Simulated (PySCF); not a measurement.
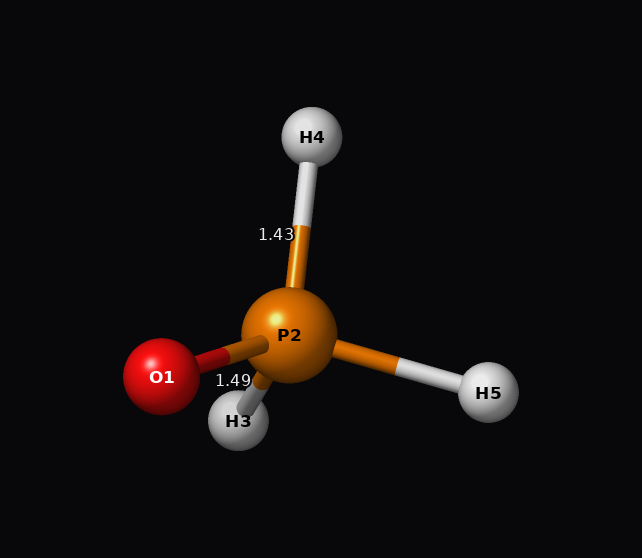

Bond lengths are marked in Å; every bond is drawn as one stick. The computed structure is the end point of a PBE0-D3(BJ)/def2-SVP optimisation. No frequency run is at hand to confirm it as a minimum.

Assign a bond order to each marked bond.

Answer. O1–P2 double; P2–H4 single.

Write the SMILES.

Answer. O=[PH3]

Timing: the PBE0-D3(BJ)/def2-SVP geometry optimisation behind this (5 atoms in its input) took 4.8 s on one thread of Arm Neoverse N1, with a peak memory of 0.24 GiB. The host was shared, so the time is rough.
